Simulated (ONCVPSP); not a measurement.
## Pseudopotential generation for Ru

System: ruthenium (Ru, Z = 44), core [Kr], reference valence 4d7 5s1, valence charge 8.
Method: ONCV potential, LDA (Perdew-Wang 92), scalar-relativistic, made with ONCVPSP 4.0.1.

**The input**
```
# ATOM AND REFERENCE CONFIGURATION
# atsym  z   nc   nv     iexc    psfile
  Ru 44.00    8    2  -001012      upf
#
#   n    l    f
    1    0    2.00
    2    0    2.00
    2    1    6.00
    3    0    2.00
    3    1    6.00
    3    2   10.00
    4    0    2.00
    4    1    6.00
    4    2    7.00
    5    0    1.00
#
# PSEUDOPOTENTIAL AND OPTIMIZATION
# lmax
    3
#
#   l,   rc,      ep,       ncon, nbas, qcut
    0    2.35    0.00    3    7    2.10
    1    2.20    0.24    3    6    4.20
    2    1.70    0.00    5    9    8.50
    3    2.30    0.34    4    9    4.90
#
# LOCAL POTENTIAL
# lloc, lpopt,  rc(5),   dvloc0
    4    1    1.30   -1.00
#
# VANDERBILT-KLEINMAN-BYLANDER PROJECTORs
# l, nproj, debl
    0    2    0.40
    1    3    3.10
    2    3    0.60
    3    2    3.80
#
# MODEL CORE CHARGE
# icmod, fcfact, rcfact
    0    0.00    0.00
#
# LOG DERIVATIVE ANALYSIS
# epsh1, epsh2, depsh
   -2.00    5.00    0.02
#
# OUTPUT GRID
# rlmax, drl
    6.00    0.01
#
# TEST CONFIGURATIONS
# ncnf
    4
# nvcnf
#   n    l    f
    2
    4    2    7.00
    5    0    0.00
#
    2
    4    2    6.00
    5    0    0.00
#
    2
    4    2    5.00
    5    0    0.00
#
    2
    4    2    8.00
    5    0    0.00
#
```

Run as:
```bash
oncvpsp.x < Ru.dat > Ru.out
```

**Log (extracts)**
```
ONCVPSP  (Optimized Norm-Conservinng Vanderbilt PSeudopotential)
scalar-relativistic version 4.0.1

#   n    l    f        energy (Ha)
    1    0    2.00    -8.0512426E+02
    2    0    2.00    -1.1578971E+02
    2    1    6.00    -1.0377679E+02
    3    0    2.00    -2.0370752E+01
    3    1    6.00    -1.6423206E+01
    3    2   10.00    -1.0050365E+01
    4    0    2.00    -2.8091578E+00
    4    1    6.00    -1.7099166E+00
    4    2    7.00    -1.9847021E-01
    5    0    1.00    -1.6576711E-01

Reference configufation results
  iterations    29
  all-electron total energy (Ha)   -4.52627844D+03

Begin loop to  construct optimized pseudo wave functions
and semi-local pseudopoentials for all angular momenta

   Wellstate for l =  0  n =  6
     eigenvalue =   0.2342
     asymptotic potential =   0.7342
     half-point radius =  7.8313

Calculating optimized projector #   1

 for l=   0

    Fraction of norm inside rc  0.220592
    Optimizing pswf for qcut=   2.09 a_B^-1,  ecut=   2.19 Ha
    Residual kinetic energy error=  4.90D-03 Ha

    Energy error per electron        Cutoff
         Ha          eV             Ha
         0.01000     0.27211        1.69
         0.00100     0.02721        6.02
         0.00010     0.00272       22.33
         0.00001     0.00027       35.98

Calculating optimized projector #   2

 for l=   0

    Fraction of norm inside rc  0.132833
    Optimizing pswf for qcut=   2.09 a_B^-1,  ecut=   2.19 Ha
    Residual kinetic energy error=  6.45D-03 Ha

    Energy error per electron        Cutoff
         Ha          eV             Ha
         0.01000     0.27211        1.92
         0.00100     0.02721        6.53
         0.00010     0.00272       32.29
         0.00001     0.00027       57.26

   Wellstate for l =  1  n =  5
     eigenvalue =   0.2400
     asymptotic potential =   0.7400
     half-point radius =  3.4746

   Wellstate for l =  1  n =  7
     eigenvalue =   3.3400
     asymptotic potential =   3.8400
     half-point radius =  3.7450

   Wellstate for l =  1  n =  8
     eigenvalue =   6.4400
     asymptotic potential =   6.9400
     half-point radius =  3.5269

Calculating optimized projector #   1

 for l=   1

    Fraction of norm inside rc  0.215465
    Optimizing pswf for qcut=   4.20 a_B^-1,  ecut=   8.83 Ha
    Residual kinetic energy error=  5.92D-04 Ha

    Energy error per electron        Cutoff
         Ha          eV             Ha
         0.01000     0.27211        2.89
         0.00100     0.02721        8.15
         0.00010     0.00272       24.53
         0.00001     0.00027       61.40

Calculating optimized projector #   2

 for l=   1

    Fraction of norm inside rc  0.150899
    Optimizing pswf for qcut=   4.20 a_B^-1,  ecut=   8.83 Ha
    Residual kinetic energy error=  2.48D-02 Ha

    Energy error per electron        Cutoff
         Ha          eV             Ha
         0.01000     0.27211       10.00
         0.00100     0.02721       30.13
         0.00010     0.00272       49.38
         0.00001     0.00027      104.07

Calculating optimized projector #   3

 for l=   1

    Fraction of norm inside rc  0.136634
    Optimizing pswf for qcut=   4.20 a_B^-1,  ecut=   8.83 Ha
    Residual kinetic energy error=  5.73D-01 Ha

    Energy error per electron        Cutoff
         Ha          eV             Ha
         0.01000     0.27211       12.46
         0.00100     0.02721       20.58
         0.00010     0.00272       47.03
         0.00001     0.00027       97.83

   Wellstate for l =  2  n =  5
     eigenvalue =   0.4015
     asymptotic potential =   0.9015
     half-point radius =  5.5993

   Wellstate for l =  2  n =  6
     eigenvalue =   1.0015
     asymptotic potential =   1.5015
     half-point radius =  5.7829

Calculating optimized projector #   1

 for l=   2

    Fraction of norm inside rc  0.591391
    Optimizing pswf for qcut=   8.50 a_B^-1,  ecut=  36.09 Ha
    Residual kinetic energy error=  1.98D-06 Ha

    Energy error per electron        Cutoff
         Ha          eV             Ha
         0.01000     0.27211       18.83
         0.00100     0.02721       24.92
         0.00010     0.00272       29.52
         0.00001     0.00027       33.46

Calculating optimized projector #   2

 for l=   2

    Fraction of norm inside rc  0.105622
    Optimizing pswf for qcut=   8.50 a_B^-1,  ecut=  36.09 Ha
    Residual kinetic energy error=  8.98D-07 Ha

    Energy error per electron        Cutoff
         Ha          eV             Ha
         0.01000     0.27211       15.69
         0.00100     0.02721       22.18
         0.00010     0.00272       27.83
         0.00001     0.00027       32.22

Calculating optimized projector #   3

 for l=   2

    Fraction of norm inside rc  0.074441
    Optimizing pswf for qcut=   8.50 a_B^-1,  ecut=  36.09 Ha
    Residual kinetic energy error=  1.75D-06 Ha

    Energy error per electron        Cutoff
         Ha          eV             Ha
         0.01000     0.27211       16.24
         0.00100     0.02721       22.87
         0.00010     0.00272       28.56
         0.00001     0.00027       33.08

   Wellstate for l =  3  n =  4
     eigenvalue =   0.3400
     asymptotic potential =   0.8400
     half-point radius =  8.0259

   Wellstate for l =  3  n =  7
     eigenvalue =   4.1400
     asymptotic potential =   4.6400
     half-point radius =  4.1388

Calculating optimized projector #   1

 for l=   3

    Fraction of norm inside rc  0.017972
    Optimizing pswf for qcut=   4.90 a_B^-1,  ecut=  12.01 Ha
    Residual kinetic energy error=  2.05D-05 Ha

    Energy error per electron        Cutoff
         Ha          eV             Ha
         0.01000     0.27211        1.90
         0.00100     0.02721        6.30
         0.00010     0.00272        9.89
         0.00001     0.00027       16.85

Calculating optimized projector #   2

 for l=   3

    Fraction of norm inside rc  0.221381
    Optimizing pswf for qcut=   4.90 a_B^-1,  ecut=  12.01 Ha
    Residual kinetic energy error=  2.18D-01 Ha

    Energy error per electron        Cutoff
         Ha          eV             Ha
         0.01000     0.27211       58.44
         0.00100     0.02721       80.98
         0.00010     0.00272      100.30
         0.00001     0.00027      142.83

Construct Vanderbilt / Kleinmman-Bylander projectors

B matrix Hermiticity error, ll=   0
   1   2    1.1673E-05

  Orthonormal projector coefficients  6.4532E+00  1.3194E+00

B matrix Hermiticity error, ll=   1
   1   2   -1.9630E-04
   1   3    2.6844E-04
   2   3    2.2691E-04

  Orthonormal projector coefficients  6.9760E+00 -3.2994E+00  2.0036E+00

B matrix Hermiticity error, ll=   2
   1   2    4.6945E-05
   1   3   -8.9384E-05
   2   3    2.2565E-05

  Orthonormal projector coefficients  2.7461E+00 -3.4677E-01  8.4214E-02

B matrix Hermiticity error, ll=   3
   1   2   -5.4944E-06

  Orthonormal projector coefficients -7.3348E+00 -2.0180E+00

Pseudoatom total energy  -16.198419

Diagnostic tests using Vanderbilt-Kleinman-Bylander pseudopotentials
  1 or more projectors used as specified by nproj input data

   l    rcore       rmatch      e in        delta e   norm test  slope test

   0   2.3636538   2.4354194  -0.1657671   0.0000255   1.0000467   0.9994163
   0   2.3636538   2.4354194   0.2342329   0.0002260   0.9999561   0.9999561

   1   2.2131257   2.2803209   0.2400000  -0.0002577   1.0003614   1.0003614
run_diag: lschvkbbe ERROR   2   3   1  60  3.34000001E+00  2.95600001E+00
   1   2.2131257   2.2803209   3.3400000  -0.3840000   0.9585022   0.3120607
run_diag: lschvkbbe ERROR   3   3   1  60  6.44000001E+00  5.74600001E+00
   1   2.2131257   2.2803209   6.4400000  -0.6940000   0.4882851  33.5209575

   2   1.7009632   1.7526081  -0.1984702   0.0000133   1.0000742   1.0001273
   2   1.7009632   1.7526081   0.4015298   0.0000397   1.0001660   1.0001660
   2   1.7009632   1.7526081   1.0015298   0.0000621   1.0002202   1.0002202

   3   2.3077669   2.3778357   0.3400000   0.0000065   0.9999982   0.9999982
   3   2.3077669   2.3778357   4.1400000   0.0000367   0.9999520   0.9999520

 Testing for bound ghosts
   n   l    E NL Schr. Eq   E Basis Diag.   E Cutoff

       0                       -2.097421     33.27  WARNING - GHOST(-)
   1   0       -0.165742       -0.158347     33.27

       1                       -1.245706     44.74  WARNING - GHOST(-)
   2   1       -0.037847        0.010623     44.74

   3   2       -0.198457       -0.193802    191.47

 Testing for highly-localized positive-energy ghosts
       l    <radius>/rc     E Basis Diag.   E Cutoff

       1        0.924262       16.342398     44.74  WARNING - GHOST(+)

Test configuration 0

   n   l     f        eae           eps        diff
   1   0  2.0000 -805.12426046
   2   0  2.0000 -115.78970750
   2   1  6.0000 -103.77679466
   3   0  2.0000  -20.37075191
   3   1  6.0000  -16.42320577
   3   2 10.0000  -10.05036483
   4   0  2.0000   -2.80915782
   4   1  6.0000   -1.70991663
   4   2  7.0000   -0.19847021   -0.19845691    1.33D-05
   5   0  1.0000   -0.16576711   -0.16574162    2.55D-05

    Total energies and differences
      AE_ref= -4.52627844D+03  AE_tst= -4.52627844D+03  dif=  0.00D+00
      PS_ref= -1.61984192D+01  PS_tst= -1.61984192D+01  dif= -1.07D-14
      PSP excitation error=  1.07D-14

Test configuration 1

   n   l     f        eae           eps        diff
   1   0  2.0000 -805.39814972
   2   0  2.0000 -116.05951823
   2   1  6.0000 -104.04687564
   3   0  2.0000  -20.64190698
   3   1  6.0000  -16.69434753
   3   2 10.0000  -10.32114732
   4   0  2.0000   -3.08357152
   4   1  6.0000   -1.98543476
   4   2  7.0000   -0.47044028   -0.46918164    1.26D-03

    Total energies and differences
      AE_ref= -4.52627844D+03  AE_tst= -4.52599894D+03  dif=  2.79D-01
      PS_ref= -1.61984192D+01  PS_tst= -1.59189059D+01  dif=  2.80D-01
      PSP excitation error= -1.58D-05

Test configuration 2

   n   l     f        eae           eps        diff
   1   0  2.0000 -805.87467385
   2   0  2.0000 -116.54026182
   2   1  6.0000 -104.52727013
   3   0  2.0000  -21.12024942
   3   1  6.0000  -17.17268051
   3   2 10.0000  -10.79996518
   4   0  2.0000   -3.55022184
   4   1  6.0000   -2.44600729
   4   2  6.0000   -0.89586564   -0.89610345   -2.38D-04

    Total energies and differences
      AE_ref= -4.52627844D+03  AE_tst= -4.52532138D+03  dif=  9.57D-01
      PS_ref= -1.61984192D+01  PS_tst= -1.52420953D+01  dif=  9.56D-01
      PSP excitation error=  7.32D-04

Test configuration 3

   n   l     f        eae           eps        diff
   1   0  2.0000 -806.43239230
   2   0  2.0000 -117.10426206
   2   1  6.0000 -105.09083733
   3   0  2.0000  -21.67803612
   3   1  6.0000  -17.73044484
   3   2 10.0000  -11.35869849
   4   0  2.0000   -4.08404586
   4   1  6.0000   -2.97068224
   4   2  5.0000   -1.38062345   -1.38559190   -4.97D-03

    Total energies and differences
      AE_ref= -4.52627844D+03  AE_tst= -4.52418762D+03  dif=  2.09D+00
      PS_ref= -1.61984192D+01  PS_tst= -1.41059075D+01  dif=  2.09D+00
      PSP excitation error= -1.70D-03

Test configuration 4

   n   l     f        eae           eps        diff
   1   0  2.0000 -805.02374913
   2   0  2.0000 -115.68317109
   2   1  6.0000 -103.67073472
   3   0  2.0000  -20.26529019
   3   1  6.0000  -16.31773084
   3   2 10.0000   -9.94443586
   4   0  2.0000   -2.70897513
   4   1  6.0000   -1.61355766
   4   2  8.0000   -0.12447885   -0.12405250    4.26D-04

    Total energies and differences
      AE_ref= -4.52627844D+03  AE_tst= -4.52628845D+03  dif= -1.00D-02
      PS_ref= -1.61984192D+01  PS_tst= -1.62074555D+01  dif= -9.04D-03
      PSP excitation error= -9.74D-04
```

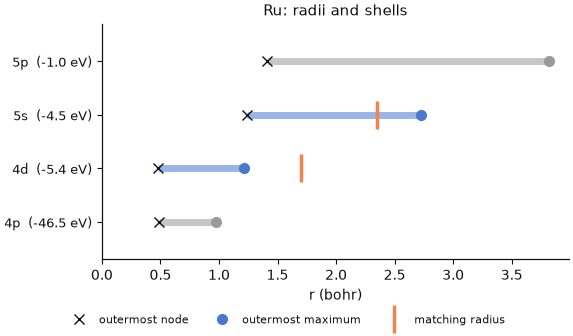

Outer shells of the all-electron reference atom: each bar runs from the outermost node (or the nucleus) to the outermost maximum of u(r); the tick is the radius chosen for the pseudo-wave. Shells without a tick have no pseudo-wave of their own. Levels, nodes and maxima are from ld1.x, scalar-relativistic.

- Radii against the shells: 4d: 1.70 bohr, outside the maximum; 5s: 2.35 bohr, between node and maximum.

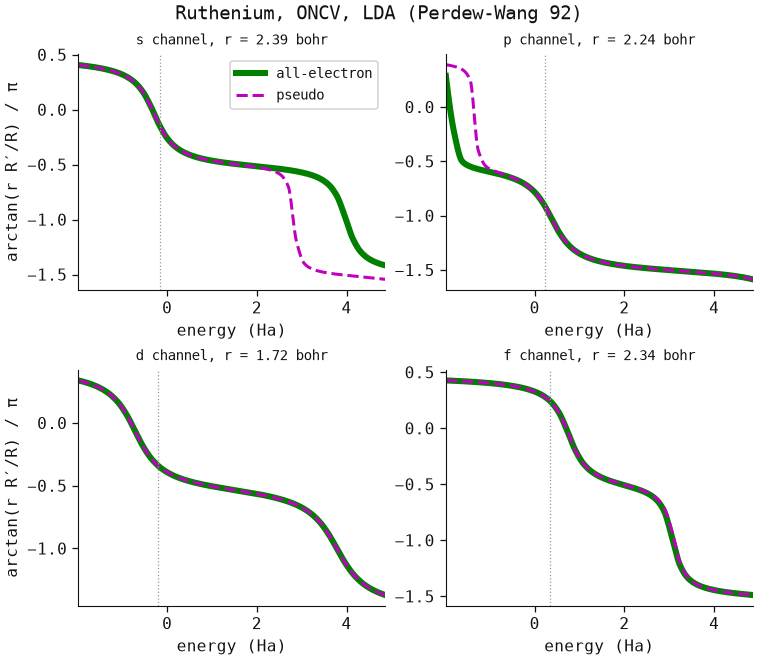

Unwrapped phase arctan(r R′/R) in units of π against energy, all-electron (solid) and pseudo (dashed); the pseudo phase is matched to the all-electron one at the reference energy. Here R(r) is the radial function. The dotted line marks the reference energy of the channel.

- Ghost states: Going away from the reference energies, the phases part by more than π/2 in: s at about 2.8 Ha (above its reference energy, pseudo phase lower); p at about -1.4 Ha (below its reference energy, pseudo phase higher, at the flagged ghost). Such a step is either a state that only one of the two atoms has or an ordinary level shifted in energy. The separate test gives: GHOST(-) flagged for s at -57.1 eV, p at -33.9 eV; no localised positive-energy state flagged (flags above 300 eV left out). The other bound ghosts lie below the range of the plot.
- Range over which the phases agree within 0.05 rad: s: up to about 2.2 Ha; p: from about -0.9 Ha upwards; d: over the whole range drawn; f: up to about 2.7 Ha.
- Poles, where the radial function vanishes at the test radius: s: all-electron at 1.6 Ha, pseudo at 1.6 and 3.8 Ha; p: all-electron at -1.6 and 3.0 Ha, pseudo at -1.2 and 3.0 Ha; d: all-electron at 0.9 Ha, pseudo at 0.9 Ha; f: all-electron at 1.9 Ha, pseudo at 2.0 Ha.

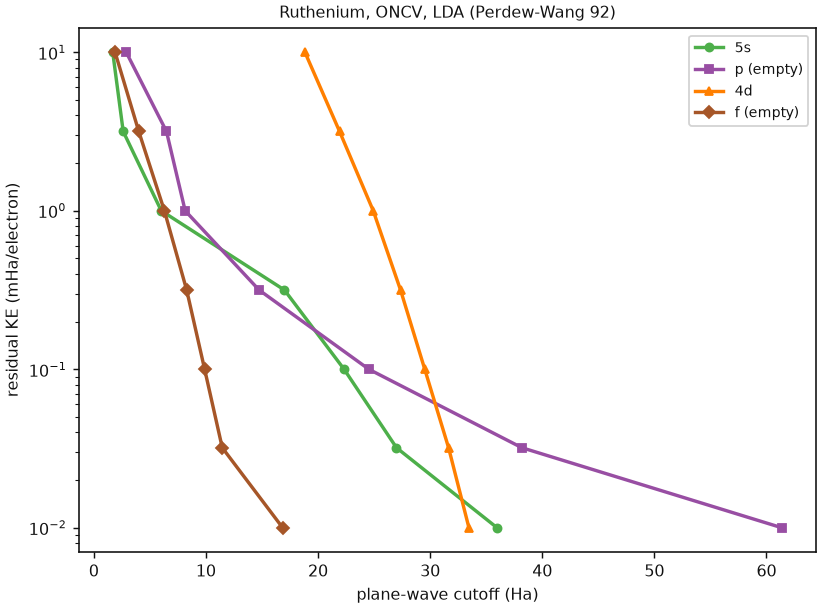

Residual kinetic energy of the pseudo-waves (the first of each channel, and further valence shells) beyond the plane-wave cutoff, as the generator prints it.

- Cutoffs for 1 mHa per electron: 4d: 25 Ha; p (empty): 8.1 Ha; f (empty): 6.3 Ha; 5s: 6.0 Ha.
- Cutoffs for the occupied states: 25 Ha for 1 mHa and 30 Ha for 0.1 mHa per electron. The first is set by 4d.
- Hardest wave at 1 mHa per electron: 4d, with rc = 1.70 bohr and qcut = 8.5 1/bohr. The optimisation minimises, but can't always remove, the kinetic energy above qcut²/2 = 36.1 Ha, and a larger rc would as a rule soften the wave at some cost in transferability. The potential isn't sound: its ghost test gives GHOST(-) flagged for s at -57.1 eV, p at -33.9 eV; no localised positive-energy state flagged (flags above 300 eV left out).

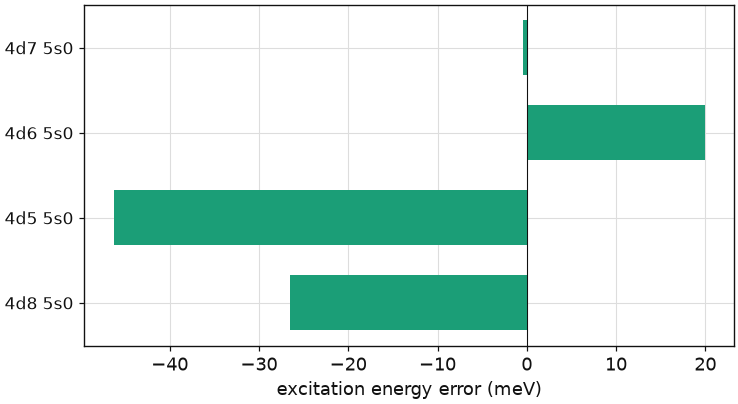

Errors, all-electron minus pseudo, of the energies of valence configurations relative to the unpolarised reference 4d7 5s1.

- Worst configuration: 4d5 5s0 (charge +3): the error is -46 meV on an all-electron energy of +56.89 eV relative to the reference, or 0.081 %.
- Configurations within 10 meV and within 50 meV: 1 and 4 of 4.

**Results in brief**

- outcome: generated, with a ghost state
- cutoffs needed: 25 Ha and 30 Ha (the cutoffs at which the residual kinetic energy of the hardest occupied pseudo-wave falls to 1 and 0.1 mHa per electron)
- ghost test: GHOST(-) flagged for s at -57.1 eV, p at -33.9 eV; no localised positive-energy state flagged (flags above 300 eV left out)
- largest excitation error: -46 meV (all-electron minus pseudo) for 4d5 5s0, out of 4 test configurations
- range over which the phases arctan(r R′/R) at the test radius agree within 0.05 rad (a looser test near the poles than one of phase shifts): s: up to about 2.2 Ha; p: from about -0.9 Ha upwards; d: over the whole range computed; f: up to about 2.7 Ha
- hardware: 1 CPU thread, shared host
- wall time: 4.2 s

**Notes**

The potential has a bound ghost state, so it can't be used as it stands.
